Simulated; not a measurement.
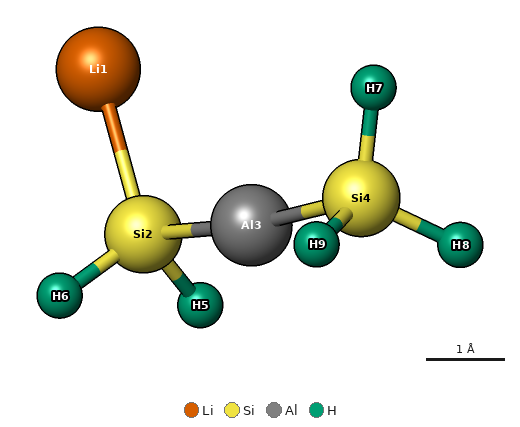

**Figure 1.** The structure as given in the input (ball-and-stick view, seen at a tilt; atoms are numbered from 1 in the order of the input). Sticks mark near contacts. Bond lengths as drawn: Al–Si 2.27 to 2.31 Å, H–Si 1.45 Å and Li–Si 2.40 Å.

# AlLiSi₂H₅ (charge +1): molecular dynamics (part 1 of 3)

The run: molecular dynamics of AlLiSi₂H₅, charge +1. Method and program: UKS r2SCAN/STO-3G.

It belongs to a series of runs on one base structure; here: dynamics from the start. Figures and captions count atoms from 1; the log counts them from 0 in places.

## The input
```yaml
crystal:
  periodic: [false, false, false]
  atoms:
    - { symbol: Li, position_ang: [-1.954847, 1.687422, -2.820867] }
    - { symbol: Si, position_ang: [-0.276159, 1.955444, -1.126018] }
    - { symbol: Al, position_ang: [0.122335, 0.087397, 0.092916] }
    - { symbol: Si, position_ang: [0.363468, -1.924064, 1.20635] }
    - { symbol: H, position_ang: [-0.555098, 2.911073, -0.066967] }
    - { symbol: H, position_ang: [1.069012, 2.274123, -1.57517] }
    - { symbol: H, position_ang: [-0.49994, -2.904659, 0.583522] }
    - { symbol: H, position_ang: [-0.01256, -1.738955, 2.59109] }
    - { symbol: H, position_ang: [1.743798, -2.347772, 1.115143] }
total_charge: 1
magnetization:
  spin_polarized: true
basis:
  gaussian: { orbitals: STO-3G }
hamiltonian:
  xc: r2scan
md:
  timestep: 0.25
  n_steps: 140
  ensemble: nvt_langevin
  temperature: 2000.0
  initial_velocities: maxwell_boltzmann
  seed: 956064
  friction: 0.01
```

Run as:
```bash
dft run input.yaml --threads 1 --pin off --max-ram 2048MiB --backend cpu --events-out ev --progress --plain --runs-dir out
```

## Output
```
Engine: dft, aarch64-unknown-linux-gnu
Functional definition: r2SCAN
  parameter k0 = 0.174
  parameter k1 = 0.065
  parameter a1 = 4.9479
  exchange = r2scan_x(k0 = k0, k1 = k1, a1 = a1)
  correlation = r2scan_c
464 factors; integrals over basis functions are off by at most 1.8e-4 eV
mean field evaluation 1: about -22365.0537 eV, gradient 1.4e1 eV
mean field evaluation 2: about -22363.4985 eV, gradient 1.9e1 eV
mean field evaluation 4: about -22366.8406 eV, gradient 1.1e0 eV
mean field evaluation 8: about -22366.8212 eV, gradient 6.6e-3 eV
mean field -22366.82122686 eV, -821.9655193113 hartree, gradient 7.9e-5 eV, S^2 0.000000; 0 other end points of the search recorded, 0 dependent functions left out
the calculation of the forces begins
reference -22366.82124707 eV, -821.9655200540 hartree; 24, 24 occupied and 13, 13 virtual orbitals, 464 factors
md step     0: t =     0.00 fs  T =  1777.8 K  F+E_penalty+E_count = -22366.82122686 eV  E_kin = 2.068160 eV  (23 SCF iters)
these checks for a lower state are left out or cut short: starts, cluster_reference, orbital_swaps, neighbouring_geometries, increment
464 factors; integrals over basis functions are off by at most 1.8e-4 eV
mean field evaluation 16: about -22366.8119 eV, gradient 1.8e-5 eV
mean field -22366.81189264 eV, -821.9651762848 hartree, gradient 3.0e-5 eV, S^2 0.000000; 0 other end points of the search recorded, 0 dependent functions left out
the calculation of the forces begins
reference -22366.81191284 eV, -821.9651770271 hartree; 24, 24 occupied and 13, 13 virtual orbitals, 464 factors
md step     1: t =     0.25 fs  T =  1821.7 K  F+E_penalty+E_count = -22366.81189264 eV  E_kin = 2.119287 eV  (25 SCF iters)
[... from here on the SCF iterations and repeated set-up lines of each step are left out, up to the last step ...]
md step     2: t =     0.50 fs  T =  1744.5 K  F+E_penalty+E_count = -22366.78493192 eV  E_kin = 2.029482 eV  (25 SCF iters)
md step     3: t =     0.75 fs  T =  1715.3 K  F+E_penalty+E_count = -22366.74081280 eV  E_kin = 1.995427 eV  (25 SCF iters)
md step     4: t =     1.00 fs  T =  1691.7 K  F+E_penalty+E_count = -22366.68034528 eV  E_kin = 1.968026 eV  (25 SCF iters)
md step     5: t =     1.25 fs  T =  1583.4 K  F+E_penalty+E_count = -22366.60620793 eV  E_kin = 1.842088 eV  (25 SCF iters)
md step     6: t =     1.50 fs  T =  1642.8 K  F+E_penalty+E_count = -22366.52104815 eV  E_kin = 1.911159 eV  (24 SCF iters)
md step     7: t =     1.75 fs  T =  1499.2 K  F+E_penalty+E_count = -22366.43130034 eV  E_kin = 1.744032 eV  (23 SCF iters)
md step     8: t =     2.00 fs  T =  1428.6 K  F+E_penalty+E_count = -22366.34304976 eV  E_kin = 1.661914 eV  (23 SCF iters)
md step     9: t =     2.25 fs  T =  1377.4 K  F+E_penalty+E_count = -22366.26082343 eV  E_kin = 1.602356 eV  (23 SCF iters)
md step    10: t =     2.50 fs  T =  1312.6 K  F+E_penalty+E_count = -22366.18848574 eV  E_kin = 1.527033 eV  (23 SCF iters)
md step    11: t =     2.75 fs  T =  1240.3 K  F+E_penalty+E_count = -22366.13041672 eV  E_kin = 1.442907 eV  (21 SCF iters)
md step    12: t =     3.00 fs  T =  1163.4 K  F+E_penalty+E_count = -22366.09103984 eV  E_kin = 1.353387 eV  (21 SCF iters)
md step    13: t =     3.25 fs  T =  1164.7 K  F+E_penalty+E_count = -22366.07149853 eV  E_kin = 1.354890 eV  (22 SCF iters)
md step    14: t =     3.50 fs  T =  1172.9 K  F+E_penalty+E_count = -22366.06726225 eV  E_kin = 1.364502 eV  (21 SCF iters)
md step    15: t =     3.75 fs  T =  1129.0 K  F+E_penalty+E_count = -22366.07076639 eV  E_kin = 1.313379 eV  (23 SCF iters)
md step    16: t =     4.00 fs  T =  1172.9 K  F+E_penalty+E_count = -22366.07802835 eV  E_kin = 1.364468 eV  (23 SCF iters)
md step    17: t =     4.25 fs  T =  1188.2 K  F+E_penalty+E_count = -22366.08600095 eV  E_kin = 1.382272 eV  (23 SCF iters)
md step    18: t =     4.50 fs  T =  1296.5 K  F+E_penalty+E_count = -22366.09198198 eV  E_kin = 1.508270 eV  (23 SCF iters)
md step    19: t =     4.75 fs  T =  1337.0 K  F+E_penalty+E_count = -22366.09375144 eV  E_kin = 1.555343 eV  (26 SCF iters)
md step    20: t =     5.00 fs  T =  1374.3 K  F+E_penalty+E_count = -22366.09007537 eV  E_kin = 1.598765 eV  (23 SCF iters)
md step    21: t =     5.25 fs  T =  1363.0 K  F+E_penalty+E_count = -22366.07941149 eV  E_kin = 1.585600 eV  (23 SCF iters)
md step    22: t =     5.50 fs  T =  1374.1 K  F+E_penalty+E_count = -22366.05989028 eV  E_kin = 1.598494 eV  (23 SCF iters)
md step    23: t =     5.75 fs  T =  1260.5 K  F+E_penalty+E_count = -22366.02951879 eV  E_kin = 1.466390 eV  (24 SCF iters)
md step    24: t =     6.00 fs  T =  1203.8 K  F+E_penalty+E_count = -22365.98954700 eV  E_kin = 1.400451 eV  (23 SCF iters)
md step    25: t =     6.25 fs  T =  1207.8 K  F+E_penalty+E_count = -22365.94009148 eV  E_kin = 1.405060 eV  (23 SCF iters)
md step    26: t =     6.50 fs  T =  1212.5 K  F+E_penalty+E_count = -22365.87972877 eV  E_kin = 1.410544 eV  (23 SCF iters)
md step    27: t =     6.75 fs  T =  1167.7 K  F+E_penalty+E_count = -22365.81009081 eV  E_kin = 1.358431 eV  (23 SCF iters)
md step    28: t =     7.00 fs  T =  1138.5 K  F+E_penalty+E_count = -22365.73184418 eV  E_kin = 1.324479 eV  (23 SCF iters)
md step    29: t =     7.25 fs  T =  1084.7 K  F+E_penalty+E_count = -22365.64557882 eV  E_kin = 1.261881 eV  (24 SCF iters)
md step    30: t =     7.50 fs  T =   978.0 K  F+E_penalty+E_count = -22365.55571245 eV  E_kin = 1.137718 eV  (24 SCF iters)
md step    31: t =     7.75 fs  T =   902.8 K  F+E_penalty+E_count = -22365.46604319 eV  E_kin = 1.050300 eV  (23 SCF iters)
md step    32: t =     8.00 fs  T =   882.9 K  F+E_penalty+E_count = -22365.37687491 eV  E_kin = 1.027113 eV  (23 SCF iters)
md step    33: t =     8.25 fs  T =   797.3 K  F+E_penalty+E_count = -22365.28745571 eV  E_kin = 0.927526 eV  (24 SCF iters)
md step    34: t =     8.50 fs  T =   766.5 K  F+E_penalty+E_count = -22365.19970838 eV  E_kin = 0.891727 eV  (24 SCF iters)
md step    35: t =     8.75 fs  T =   732.4 K  F+E_penalty+E_count = -22365.11741459 eV  E_kin = 0.852006 eV  (23 SCF iters)
md step    36: t =     9.00 fs  T =   717.7 K  F+E_penalty+E_count = -22365.04464277 eV  E_kin = 0.834926 eV  (23 SCF iters)
md step    37: t =     9.25 fs  T =   664.7 K  F+E_penalty+E_count = -22364.98668835 eV  E_kin = 0.773235 eV  (24 SCF iters)
md step    38: t =     9.50 fs  T =   581.2 K  F+E_penalty+E_count = -22364.94973439 eV  E_kin = 0.676101 eV  (22 SCF iters)
md step    39: t =     9.75 fs  T =   639.5 K  F+E_penalty+E_count = -22364.93433094 eV  E_kin = 0.743921 eV  (21 SCF iters)
md step    40: t =    10.00 fs  T =   629.1 K  F+E_penalty+E_count = -22364.94018235 eV  E_kin = 0.731857 eV  (21 SCF iters)
md step    41: t =    10.25 fs  T =   623.6 K  F+E_penalty+E_count = -22364.96689138 eV  E_kin = 0.725440 eV  (24 SCF iters)
md step    42: t =    10.50 fs  T =   690.0 K  F+E_penalty+E_count = -22365.00840255 eV  E_kin = 0.802747 eV  (26 SCF iters)
md step    43: t =    10.75 fs  T =   687.8 K  F+E_penalty+E_count = -22365.06185712 eV  E_kin = 0.800104 eV  (23 SCF iters)
md step    44: t =    11.00 fs  T =   778.6 K  F+E_penalty+E_count = -22365.12739196 eV  E_kin = 0.905736 eV  (24 SCF iters)
md step    45: t =    11.25 fs  T =   752.0 K  F+E_penalty+E_count = -22365.19759870 eV  E_kin = 0.874854 eV  (23 SCF iters)
md step    46: t =    11.50 fs  T =   795.1 K  F+E_penalty+E_count = -22365.26785718 eV  E_kin = 0.924960 eV  (23 SCF iters)
md step    47: t =    11.75 fs  T =   895.5 K  F+E_penalty+E_count = -22365.33812554 eV  E_kin = 1.041827 eV  (23 SCF iters)
md step    48: t =    12.00 fs  T =   978.7 K  F+E_penalty+E_count = -22365.40491482 eV  E_kin = 1.138593 eV  (23 SCF iters)
md step    49: t =    12.25 fs  T =  1009.3 K  F+E_penalty+E_count = -22365.46582545 eV  E_kin = 1.174106 eV  (24 SCF iters)
md step    50: t =    12.50 fs  T =  1057.0 K  F+E_penalty+E_count = -22365.51809163 eV  E_kin = 1.229696 eV  (23 SCF iters)
md step    51: t =    12.75 fs  T =  1059.3 K  F+E_penalty+E_count = -22365.55895452 eV  E_kin = 1.232312 eV  (24 SCF iters)
md step    52: t =    13.00 fs  T =  1113.7 K  F+E_penalty+E_count = -22365.59003341 eV  E_kin = 1.295592 eV  (23 SCF iters)
md step    53: t =    13.25 fs  T =  1154.7 K  F+E_penalty+E_count = -22365.61138199 eV  E_kin = 1.343292 eV  (22 SCF iters)
md step    54: t =    13.50 fs  T =  1108.1 K  F+E_penalty+E_count = -22365.62311785 eV  E_kin = 1.289144 eV  (23 SCF iters)
md step    55: t =    13.75 fs  T =  1025.4 K  F+E_penalty+E_count = -22365.62876963 eV  E_kin = 1.192878 eV  (23 SCF iters)
md step    56: t =    14.00 fs  T =  1018.5 K  F+E_penalty+E_count = -22365.62826221 eV  E_kin = 1.184817 eV  (23 SCF iters)
md step    57: t =    14.25 fs  T =  1045.9 K  F+E_penalty+E_count = -22365.62249346 eV  E_kin = 1.216687 eV  (23 SCF iters)
md step    58: t =    14.50 fs  T =  1054.1 K  F+E_penalty+E_count = -22365.61473428 eV  E_kin = 1.226284 eV  (23 SCF iters)
md step    59: t =    14.75 fs  T =  1101.5 K  F+E_penalty+E_count = -22365.60548665 eV  E_kin = 1.281378 eV  (23 SCF iters)
md step    60: t =    15.00 fs  T =  1076.8 K  F+E_penalty+E_count = -22365.59478080 eV  E_kin = 1.252735 eV  (23 SCF iters)
md step    61: t =    15.25 fs  T =  1097.1 K  F+E_penalty+E_count = -22365.58693376 eV  E_kin = 1.276283 eV  (23 SCF iters)
md step    62: t =    15.50 fs  T =  1105.9 K  F+E_penalty+E_count = -22365.58620567 eV  E_kin = 1.286548 eV  (23 SCF iters)
md step    63: t =    15.75 fs  T =  1079.9 K  F+E_penalty+E_count = -22365.59789442 eV  E_kin = 1.256279 eV  (23 SCF iters)
md step    64: t =    16.00 fs  T =  1124.8 K  F+E_penalty+E_count = -22365.62700047 eV  E_kin = 1.308576 eV  (23 SCF iters)
md step    65: t =    16.25 fs  T =  1210.2 K  F+E_penalty+E_count = -22365.67296874 eV  E_kin = 1.407853 eV  (26 SCF iters)
md step    66: t =    16.50 fs  T =  1279.8 K  F+E_penalty+E_count = -22365.73239261 eV  E_kin = 1.488825 eV  (23 SCF iters)
md step    67: t =    16.75 fs  T =  1387.3 K  F+E_penalty+E_count = -22365.79888309 eV  E_kin = 1.613860 eV  (23 SCF iters)
md step    68: t =    17.00 fs  T =  1401.0 K  F+E_penalty+E_count = -22365.86758103 eV  E_kin = 1.629889 eV  (23 SCF iters)
md step    69: t =    17.25 fs  T =  1510.8 K  F+E_penalty+E_count = -22365.93815438 eV  E_kin = 1.757616 eV  (22 SCF iters)
md step    70: t =    17.50 fs  T =  1679.4 K  F+E_penalty+E_count = -22366.00603060 eV  E_kin = 1.953744 eV  (23 SCF iters)
md step    71: t =    17.75 fs  T =  1834.8 K  F+E_penalty+E_count = -22366.06813593 eV  E_kin = 2.134510 eV  (23 SCF iters)
md step    72: t =    18.00 fs  T =  1870.7 K  F+E_penalty+E_count = -22366.12443063 eV  E_kin = 2.176315 eV  (23 SCF iters)
md step    73: t =    18.25 fs  T =  1883.5 K  F+E_penalty+E_count = -22366.17366494 eV  E_kin = 2.191105 eV  (23 SCF iters)
md step    74: t =    18.50 fs  T =  1882.2 K  F+E_penalty+E_count = -22366.21265717 eV  E_kin = 2.189633 eV  (25 SCF iters)
md step    75: t =    18.75 fs  T =  1967.2 K  F+E_penalty+E_count = -22366.23794737 eV  E_kin = 2.288492 eV  (25 SCF iters)
md step    76: t =    19.00 fs  T =  1997.9 K  F+E_penalty+E_count = -22366.24965281 eV  E_kin = 2.324221 eV  (25 SCF iters)
md step    77: t =    19.25 fs  T =  1967.0 K  F+E_penalty+E_count = -22366.24794148 eV  E_kin = 2.288341 eV  (25 SCF iters)
md step    78: t =    19.50 fs  T =  1973.6 K  F+E_penalty+E_count = -22366.23307758 eV  E_kin = 2.295930 eV  (25 SCF iters)
md step    79: t =    19.75 fs  T =  1912.4 K  F+E_penalty+E_count = -22366.20697972 eV  E_kin = 2.224808 eV  (23 SCF iters)
md step    80: t =    20.00 fs  T =  1814.1 K  F+E_penalty+E_count = -22366.17475128 eV  E_kin = 2.110362 eV  (23 SCF iters)
md step    81: t =    20.25 fs  T =  1902.8 K  F+E_penalty+E_count = -22366.13902248 eV  E_kin = 2.213607 eV  (23 SCF iters)
md step    82: t =    20.50 fs  T =  1905.6 K  F+E_penalty+E_count = -22366.10048877 eV  E_kin = 2.216900 eV  (24 SCF iters)
md step    83: t =    20.75 fs  T =  1810.8 K  F+E_penalty+E_count = -22366.06140430 eV  E_kin = 2.106555 eV  (23 SCF iters)
md step    84: t =    21.00 fs  T =  1769.8 K  F+E_penalty+E_count = -22366.02160644 eV  E_kin = 2.058859 eV  (23 SCF iters)
md step    85: t =    21.25 fs  T =  1680.2 K  F+E_penalty+E_count = -22365.98274327 eV  E_kin = 1.954631 eV  (23 SCF iters)
md step    86: t =    21.50 fs  T =  1716.8 K  F+E_penalty+E_count = -22365.94706354 eV  E_kin = 1.997243 eV  (23 SCF iters)
md step    87: t =    21.75 fs  T =  1731.9 K  F+E_penalty+E_count = -22365.91559775 eV  E_kin = 2.014732 eV  (24 SCF iters)
md step    88: t =    22.00 fs  T =  1745.7 K  F+E_penalty+E_count = -22365.88997670 eV  E_kin = 2.030789 eV  (26 SCF iters)
md step    89: t =    22.25 fs  T =  1722.8 K  F+E_penalty+E_count = -22365.87222759 eV  E_kin = 2.004190 eV  (23 SCF iters)
md step    90: t =    22.50 fs  T =  1703.4 K  F+E_penalty+E_count = -22365.86744447 eV  E_kin = 1.981635 eV  (24 SCF iters)
md step    91: t =    22.75 fs  T =  1669.5 K  F+E_penalty+E_count = -22365.87679724 eV  E_kin = 1.942193 eV  (23 SCF iters)
md step    92: t =    23.00 fs  T =  1692.2 K  F+E_penalty+E_count = -22365.90019588 eV  E_kin = 1.968610 eV  (23 SCF iters)
md step    93: t =    23.25 fs  T =  1787.6 K  F+E_penalty+E_count = -22365.93395136 eV  E_kin = 2.079625 eV  (23 SCF iters)
md step    94: t =    23.50 fs  T =  1872.8 K  F+E_penalty+E_count = -22365.97067956 eV  E_kin = 2.178704 eV  (23 SCF iters)
md step    95: t =    23.75 fs  T =  1908.1 K  F+E_penalty+E_count = -22366.00789807 eV  E_kin = 2.219731 eV  (24 SCF iters)
md step    96: t =    24.00 fs  T =  1898.0 K  F+E_penalty+E_count = -22366.04765119 eV  E_kin = 2.208057 eV  (23 SCF iters)
md step    97: t =    24.25 fs  T =  1888.1 K  F+E_penalty+E_count = -22366.08489286 eV  E_kin = 2.196480 eV  (23 SCF iters)
md step    98: t =    24.50 fs  T =  1935.2 K  F+E_penalty+E_count = -22366.11665320 eV  E_kin = 2.251330 eV  (23 SCF iters)
md step    99: t =    24.75 fs  T =  1893.8 K  F+E_penalty+E_count = -22366.14497998 eV  E_kin = 2.203164 eV  (24 SCF iters)
md step   100: t =    25.00 fs  T =  1814.8 K  F+E_penalty+E_count = -22366.16485856 eV  E_kin = 2.111231 eV  (23 SCF iters)
md step   101: t =    25.25 fs  T =  1762.9 K  F+E_penalty+E_count = -22366.17313976 eV  E_kin = 2.050808 eV  (24 SCF iters)
md step   102: t =    25.50 fs  T =  1783.0 K  F+E_penalty+E_count = -22366.17198280 eV  E_kin = 2.074289 eV  (24 SCF iters)
md step   103: t =    25.75 fs  T =  1858.0 K  F+E_penalty+E_count = -22366.16010985 eV  E_kin = 2.161438 eV  (23 SCF iters)
md step   104: t =    26.00 fs  T =  1756.9 K  F+E_penalty+E_count = -22366.13625096 eV  E_kin = 2.043914 eV  (23 SCF iters)
md step   105: t =    26.25 fs  T =  1626.5 K  F+E_penalty+E_count = -22366.10290962 eV  E_kin = 1.892227 eV  (23 SCF iters)
md step   106: t =    26.50 fs  T =  1648.5 K  F+E_penalty+E_count = -22366.05846843 eV  E_kin = 1.917713 eV  (24 SCF iters)
md step   107: t =    26.75 fs  T =  1673.6 K  F+E_penalty+E_count = -22365.99852541 eV  E_kin = 1.946950 eV  (23 SCF iters)
md step   108: t =    27.00 fs  T =  1670.3 K  F+E_penalty+E_count = -22365.92548164 eV  E_kin = 1.943135 eV  (23 SCF iters)
md step   109: t =    27.25 fs  T =  1551.3 K  F+E_penalty+E_count = -22365.84722674 eV  E_kin = 1.804739 eV  (24 SCF iters)
md step   110: t =    27.50 fs  T =  1445.9 K  F+E_penalty+E_count = -22365.77024676 eV  E_kin = 1.682113 eV  (23 SCF iters)
md step   111: t =    27.75 fs  T =  1380.5 K  F+E_penalty+E_count = -22365.69755015 eV  E_kin = 1.605958 eV  (27 SCF iters)
md step   112: t =    28.00 fs  T =  1297.8 K  F+E_penalty+E_count = -22365.63095547 eV  E_kin = 1.509776 eV  (23 SCF iters)
md step   113: t =    28.25 fs  T =  1373.0 K  F+E_penalty+E_count = -22365.57401796 eV  E_kin = 1.597272 eV  (24 SCF iters)
md step   114: t =    28.50 fs  T =  1310.5 K  F+E_penalty+E_count = -22365.53127982 eV  E_kin = 1.524564 eV  (24 SCF iters)
md step   115: t =    28.75 fs  T =  1253.3 K  F+E_penalty+E_count = -22365.50465924 eV  E_kin = 1.458030 eV  (24 SCF iters)
md step   116: t =    29.00 fs  T =  1268.0 K  F+E_penalty+E_count = -22365.49285402 eV  E_kin = 1.475125 eV  (24 SCF iters)
md step   117: t =    29.25 fs  T =  1199.0 K  F+E_penalty+E_count = -22365.49937780 eV  E_kin = 1.394806 eV  (23 SCF iters)
md step   118: t =    29.50 fs  T =  1272.9 K  F+E_penalty+E_count = -22365.52601644 eV  E_kin = 1.480821 eV  (23 SCF iters)
md step   119: t =    29.75 fs  T =  1301.3 K  F+E_penalty+E_count = -22365.56968852 eV  E_kin = 1.513902 eV  (24 SCF iters)
md step   120: t =    30.00 fs  T =  1350.1 K  F+E_penalty+E_count = -22365.62907332 eV  E_kin = 1.570574 eV  (23 SCF iters)
md step   121: t =    30.25 fs  T =  1399.7 K  F+E_penalty+E_count = -22365.69935091 eV  E_kin = 1.628292 eV  (23 SCF iters)
md step   122: t =    30.50 fs  T =  1588.0 K  F+E_penalty+E_count = -22365.77198228 eV  E_kin = 1.847370 eV  (23 SCF iters)
md step   123: t =    30.75 fs  T =  1655.2 K  F+E_penalty+E_count = -22365.84021270 eV  E_kin = 1.925506 eV  (23 SCF iters)
md step   124: t =    31.00 fs  T =  1668.9 K  F+E_penalty+E_count = -22365.89845265 eV  E_kin = 1.941455 eV  (25 SCF iters)
md step   125: t =    31.25 fs  T =  1664.4 K  F+E_penalty+E_count = -22365.94065535 eV  E_kin = 1.936242 eV  (25 SCF iters)
md step   126: t =    31.50 fs  T =  1653.6 K  F+E_penalty+E_count = -22365.96394087 eV  E_kin = 1.923653 eV  (26 SCF iters)
md step   127: t =    31.75 fs  T =  1702.4 K  F+E_penalty+E_count = -22365.96874150 eV  E_kin = 1.980469 eV  (26 SCF iters)
md step   128: t =    32.00 fs  T =  1691.1 K  F+E_penalty+E_count = -22365.95564345 eV  E_kin = 1.967284 eV  (26 SCF iters)
md step   129: t =    32.25 fs  T =  1642.2 K  F+E_penalty+E_count = -22365.92832853 eV  E_kin = 1.910455 eV  (25 SCF iters)
md step   130: t =    32.50 fs  T =  1569.7 K  F+E_penalty+E_count = -22365.89137942 eV  E_kin = 1.826072 eV  (23 SCF iters)
md step   131: t =    32.75 fs  T =  1454.1 K  F+E_penalty+E_count = -22365.84783584 eV  E_kin = 1.691607 eV  (23 SCF iters)
md step   132: t =    33.00 fs  T =  1414.2 K  F+E_penalty+E_count = -22365.80047473 eV  E_kin = 1.645233 eV  (24 SCF iters)
md step   133: t =    33.25 fs  T =  1341.9 K  F+E_penalty+E_count = -22365.75228615 eV  E_kin = 1.561042 eV  (23 SCF iters)
md step   134: t =    33.50 fs  T =  1304.9 K  F+E_penalty+E_count = -22365.70700682 eV  E_kin = 1.518049 eV  (28 SCF iters)
md step   135: t =    33.75 fs  T =  1341.5 K  F+E_penalty+E_count = -22365.66656883 eV  E_kin = 1.560677 eV  (24 SCF iters)
md step   136: t =    34.00 fs  T =  1292.7 K  F+E_penalty+E_count = -22365.63235971 eV  E_kin = 1.503818 eV  (23 SCF iters)
md step   137: t =    34.25 fs  T =  1308.5 K  F+E_penalty+E_count = -22365.60716553 eV  E_kin = 1.522254 eV  (23 SCF iters)
md step   138: t =    34.50 fs  T =  1224.9 K  F+E_penalty+E_count = -22365.59065456 eV  E_kin = 1.424918 eV  (24 SCF iters)
md step   139: t =    34.75 fs  T =  1243.0 K  F+E_penalty+E_count = -22365.57950374 eV  E_kin = 1.446034 eV  (24 SCF iters)
these checks for a lower state are left out or cut short: starts, cluster_reference, orbital_swaps, neighbouring_geometries, increment
464 factors; integrals over basis functions are off by at most 1.9e-4 eV
mean field -22365.57466311 eV, -821.9197089384 hartree, gradient 7.1e-6 eV, S^2 0.000000; 0 other end points of the search recorded, 0 dependent functions left out
the calculation of the forces begins
reference -22365.57468324 eV, -821.9197096780 hartree; 24, 24 occupied and 13, 13 virtual orbitals, 464 factors
464 factors; integrals over basis functions are off by at most 1.9e-4 eV
mean field evaluation 928: about -22360.7342 eV, gradient 2.1e1 eV
mean field -22365.57466311 eV, -821.9197089384 hartree, gradient 7.1e-6 eV, S^2 0.000000; 1 other end points of the search recorded, 0 dependent functions left out
the calculation of the forces begins
reference -22365.57468324 eV, -821.9197096780 hartree; 24, 24 occupied and 13, 13 virtual orbitals, 464 factors
md step   140: t =    35.00 fs  T =  1268.7 K  F+E_penalty+E_count = -22365.57466311 eV  E_kin = 1.475913 eV  (28 SCF iters)
```

The r2SCAN/STO-3G dynamics run behind this (9 atoms in its input) took 10 min of wall time on one thread of Arm Neoverse V2, with a peak memory of 0.18 GiB. The host was shared, so the time is rough. The program was a development build.
